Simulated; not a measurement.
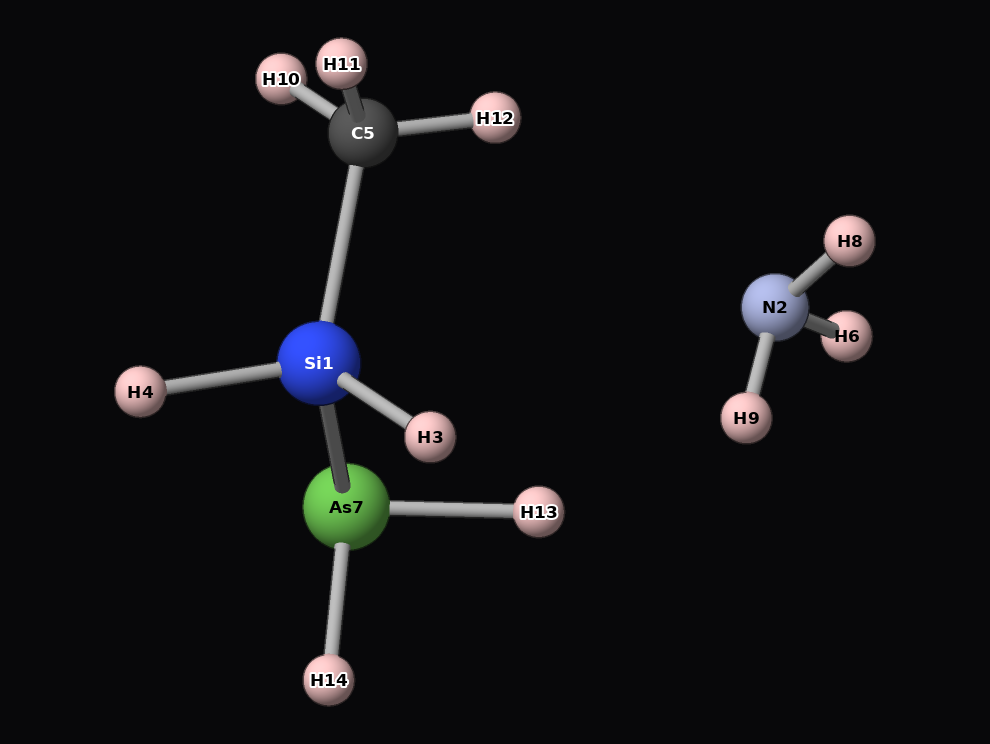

The questions are on Mulliken charges. The computed structure is the end point of a PBE0-D4/def2-TZVP optimisation. Properties computed with RKS PBE0-D4/def2-TZVP.

List the Mulliken charges.

```csv
atom,value (e)
Si1,0.17
N2,−0.72
H3,−0.04
H4,−0.03
C5,−0.48
H6,0.24
As7,−0.21
H8,0.24
H9,0.25
H10,0.14
H11,0.13
H12,0.17
H13,0.06
H14,0.06
```

Mulliken values depend strongly on the basis set and can even reverse the polarity of a bond.

Run time: the PBE0-D4/def2-TZVP run behind this (14 atoms in its input) needed 75 s (wall time) on 8 threads of Arm Neoverse V2. The host was shared with other jobs. The program was a development build.
